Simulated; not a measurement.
# Na2HCl3: what a guessed cell relaxes into, part 3 of 3

The task: take a trial cell of Na2HCl3 to zero force and stress.

DFT PBE, scalar-relativistic, plane waves, PAW.

### Step 4. Variant: xc_grid 1, xc lda, ecutwfc left out

input.yaml

```yaml
crystal:
  lattice:
    - [4.2651317988, 0.0, 0.0]
    - [0.0, 4.2651317988, 0.0]
    - [0.0, 0.0, 7.49385865]
  atoms:
    - { symbol: Na, position: [0.5, 0.0, 0.7571225704] }
    - { symbol: Na, position: [0.0, 0.5, 0.2428774296] }
    - { symbol: H, position: [0.0, 0.0, 0.0] }
    - { symbol: Cl, position: [0.5, 0.5, 0.5] }
    - { symbol: Cl, position: [0.0, 0.0, 0.5] }
    - { symbol: Cl, position: [0.5, 0.5, 0.0] }
basis:
  xc_grid: 1
kpoints:
  mp_grid: { grid: [8, 8, 6] }
hamiltonian:
  xc: lda
scf:
  occupations: { method: gaussian, width: 0.1 }
output:
  forces: true
  eigenvalues: true
  stress: true
```

The run is started by

```console
$ dft run input.yaml --threads 1 --pin off --max-ram 2560MiB --backend cpu --events-out ev --progress --plain --runs-dir out
```

Log, shortened:

```text
Warning: RAYON_NUM_THREADS=1 ignored (pool sized by the plan → 1); use --threads N
[...]
Pseudopotentials: kind: paw
Pseudopotential: Na, paw, valence charge 9, recommended cutoff 420 eV (normal), Na.paw
Pseudopotential: H, paw, valence charge 1, recommended cutoff 420 eV (normal), H.paw
Pseudopotential: Cl, paw, valence charge 7, recommended cutoff 420 eV (normal), Cl.paw
Functional definition: SPW92
[...]
Crystal: 6 atoms, lattice volume = 136.323 Å³
[...]
  atom   3  H      0.00000000     0.00000000     0.00000000
  atom   4  Cl     0.00000000     0.00000000     0.00000000
  atom   5  Cl    -0.00000000     0.00000000     0.00000000
  atom   6  Cl    -0.00000000     0.00000000     0.00000000
[...]
--- Stress (GPa, compression-positive) ---
       -3.068112       0.000000       0.000000
        0.000000      -3.068112       0.000000
       -0.000000       0.000000      -2.503997
  P = ⅓ Tr σ = -2.8801 GPa (-28.801 kbar)
--- Band table (eV; the first three rows and the last of 60) ---
[... band rows left out ...]
[...]
```

It took 23 s on 1 thread of Intel Xeon at 2.70GHz, shared host; peak memory 0.44 GiB.

```
    run     ending   energy change  pressure (GPa)  gap (eV)  force (eV/Å)  cycles     time
 step 3  converged               -             0.0      0.00          0.00       -  5.3 min
variant  converged  not comparable            -2.9      0.00          0.09      12     23 s
```

Total energies don't compare across a change of functional; the pressure goes from 0.0 to -2.9 GPa and the largest force goes from 0.00 to 0.09 eV/Å. The numerical grids changed too.

### Step 5. Relaxing again on a mesh for the new cell

input.yaml

```yaml
crystal:
  lattice:
    - [4.2651317988, 0.0, 0.0]
    - [0.0, 4.2651317988, 0.0]
    - [0.0, 0.0, 7.49385865]
  atoms:
    - { symbol: Na, position: [0.5, 0.0, 0.7571225704] }
    - { symbol: Na, position: [0.0, 0.5, 0.2428774296] }
    - { symbol: H, position: [0.0, 0.0, 0.0] }
    - { symbol: Cl, position: [0.5, 0.5, 0.5] }
    - { symbol: Cl, position: [0.0, 0.0, 0.5] }
    - { symbol: Cl, position: [0.5, 0.5, 0.0] }
basis:
  ecutwfc: 420
kpoints:
  mp_grid: { grid: [10, 10, 6] }
hamiltonian:
  xc: pbe
scf:
  occupations: { method: gaussian, width: 0.1 }
output:
  forces: true
  stress: true
  eigenvalues: true
  write_density: true
  write_potential: true
  elf: true
  volumetric_format: npy
relax:
  adjacent_minimum: "off"
  f_tol: 0.01
  max_steps: 80
  cell: { stress_tol: 0.05 }
```

The run is started by

```console
$ dft run input.yaml --threads 1 --pin off --max-ram 2560MiB --backend cpu --events-out ev --progress --plain --runs-dir out
```

Log, shortened:

```text
Warning: RAYON_NUM_THREADS=1 ignored (pool sized by the plan → 1); use --threads N
[...]
Pseudopotentials: kind: paw
Pseudopotential: Na, paw, valence charge 9, recommended cutoff 420 eV (normal), Na.paw
Pseudopotential: H, paw, valence charge 1, recommended cutoff 420 eV (normal), H.paw
Pseudopotential: Cl, paw, valence charge 7, recommended cutoff 420 eV (normal), Cl.paw
Functional definition: PBE
[...]
Crystal: 6 atoms, lattice volume = 136.323 Å³
[...]
  F+E_penalty+E_count = -6230.71101147 eV   max|allowed force component| = 5.694e-4 eV/Å   (the final SCF, on the basis selected at the relaxed cell)
  cell:  # Å, volume = 136.3234 Å³
    - [4.2651317988, 0.0, 0.0]
    - [0.0, 4.2651317988, 0.0]
    - [0.0, 0.0, 7.49385865]
  atoms:
    - { symbol: Na, position: [0.5, 0.0, 0.7571225704] }
    - { symbol: Na, position: [0.0, 0.5, 0.2428774296] }
    - { symbol: H, position: [0.0, 0.0, 0.0] }
    - { symbol: Cl, position: [0.5, 0.5, 0.5] }
    - { symbol: Cl, position: [0.0, 0.0, 0.5] }
    - { symbol: Cl, position: [0.5, 0.5, 0.0] }
```

It took 98 s on 1 thread of Intel Xeon at 2.70GHz, shared host; peak memory 0.54 GiB.

Relaxation path:

| step | energy from step 1 (eV/cell) | largest force component (eV/Å) | pressure (GPa) | volume (Å³) |
| --- | --- | --- | --- | --- |
| 1 | 0.0000 | 0.0007 | 0.00 | 136.32 |
| 2 | 0.0000 | 0.0006 | 0.00 | 136.32 |

Step 1 is the start. Step 2 repeats the geometry before it on a plane-wave basis chosen anew for that cell, so its energy need not be comparable with the rows above.

|  | before | after | change |
| --- | --- | --- | --- |
| a (Å) | 4.265 | 4.265 | 0.0 % |
| b (Å) | 4.265 | 4.265 | 0.0 % |
| c (Å) | 7.494 | 7.494 | 0.0 % |
| volume (Å³/atom) | 22.72 | 22.72 | 0.0 % |
| shortest distance (Å) | 2.804 | 2.804 | 0.0 % |
| space group (0.01 Å) | P-4m2 | P-4m2 | same |

Forces and stress were held to the start's 8 operations: a distortion of lower symmetry was not tested.

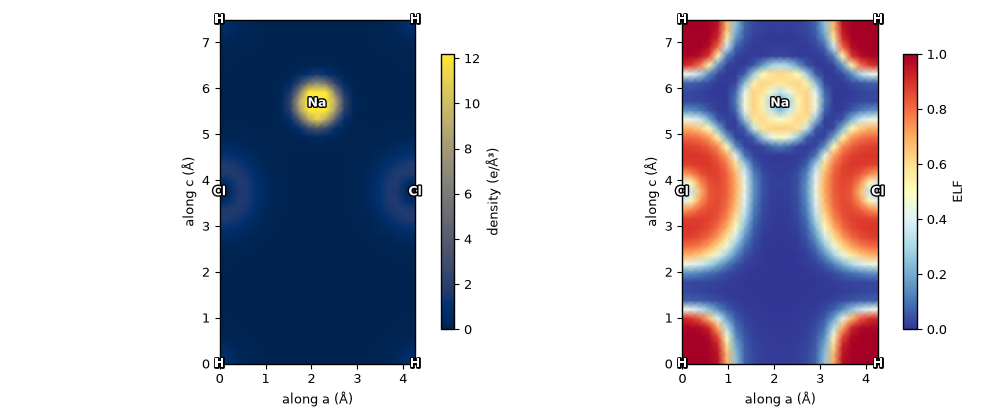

Density (left) and ELF (right) in a lattice plane of the grid's cell (edges 4.27 and 7.49 Å, at 0.000 of the third edge), which holds Na and H and Cl. Only atoms in the plane are labelled; the density scale stops at 12.18 e/Å³. Both are smooth fields of the valence electrons: close to the nuclei they are not physical.

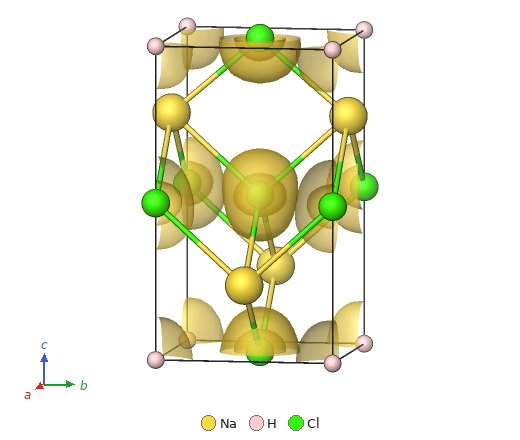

Surface of ELF = 0.84, drawn in one cell.

Maxima of ELF outside the ion cores: 1.00 at H; 0.90 in the shell around Cl, 0.8 Å from Cl.

### Step 6. Changing settings: mp_grid.grid [15, 15, 9], occupations.method tetrahedron, width left out

Edit input.yaml of step 5 so:

```diff
@@ -15,3 +15,3 @@
 kpoints:
-  mp_grid: { grid: [10, 10, 6] }
+  mp_grid: { grid: [15, 15, 9] }
 hamiltonian:
@@ -19,15 +19,6 @@
 scf:
-  occupations: { method: gaussian, width: 0.1 }
+  occupations: { method: tetrahedron }
 output:
   forces: true
+  eigenvalues: true
   stress: true
-  eigenvalues: true
-  write_density: true
-  write_potential: true
-  elf: true
-  volumetric_format: npy
-relax:
-  adjacent_minimum: "off"
-  f_tol: 0.01
-  max_steps: 80
-  cell: { stress_tol: 0.05 }
```

The run is started by

```console
$ dft run input.yaml --threads 1 --pin off --max-ram 2560MiB --backend cpu --events-out ev --progress --plain --runs-dir out
```

Log, shortened:

```text
Warning: output.forces, output.stress, relax.cell or npt_langevin: where a Kohn–Sham band that disperses or a degenerate level is filled in part under the method tetrahedron, the forces or the stress that this run publishes need not agree with its energy (scf.occupations.method in the [...]
Warning: RAYON_NUM_THREADS=1 ignored (pool sized by the plan → 1); use --threads N
[...]
Pseudopotentials: kind: paw
Pseudopotential: Na, paw, valence charge 9, recommended cutoff 420 eV (normal), Na.paw
Pseudopotential: H, paw, valence charge 1, recommended cutoff 420 eV (normal), H.paw
[...]
--- Forces (eV/Å), atoms counted from 1 ---
  atom   1  Na     0.00000000     0.00000000    -0.00224926
  atom   2  Na    -0.00000000     0.00000000     0.00224926
  atom   3  H      0.00000000     0.00000000     0.00000000
  atom   4  Cl     0.00000000     0.00000000     0.00000000
  atom   5  Cl    -0.00000000     0.00000000     0.00000000
  atom   6  Cl    -0.00000000     0.00000000     0.00000000
[...]
--- Stress (GPa, compression-positive) ---
       -0.064306       0.000000      -0.000000
        0.000000      -0.064306       0.000000
       -0.000000       0.000000       0.032285
  P = ⅓ Tr σ = -0.0321 GPa (-0.321 kbar)
--- Band table (eV; the first three rows and the last of 180) ---
[... band rows left out ...]
[...]
```

Wall time 74 s (1 thread of Intel Xeon at 2.70GHz, shared host); peak memory 0.71 GiB.

```
    run     ending        energy change  pressure (GPa)  gap (eV)  force (eV/Å)  cycles  time
 step 5  converged                    0             0.0      0.00          0.00       -  98 s
variant  converged  +0.2 meV/atom (σ→0)             0.0      0.00          0.00      10  74 s
```

Changing the k-point mesh and smearing leaves the energy as it was (+0.2 meV/atom).

### Step 7. Results

This closing draws on all 3 parts. Changes of volume or cell count from the first structure of part 1.

```
                                                              quantity                                                                      value
                                symmetry at the end (tolerance 0.05 Å)                                                space group P-4m2 (No. 115)
                                                     conventional cell  a = 4.265 Å, b = 4.265 Å, c = 7.494 Å, α = 90.00°, β = 90.00°, γ = 90.00°
                                                                volume                                                              22.72 Å³/atom
energy over the elements (uncorrected; H, N, O, F and Cl as molecules)                                                              -0.61 eV/atom
                                                       gap on the mesh                                                               none (metal)
```

The space group P-4m2 (No. 115) is kept, and the volume per atom shrinks by 5.0 % from the first guess. It lies below the elements, which doesn't yet make it stable: competing phases were not computed in this session. No finished test with a distortion of lower symmetry is shown, so the end may be a saddle point. The final runs have no spin polarisation, so no magnetic state was tried and one may lie lower.
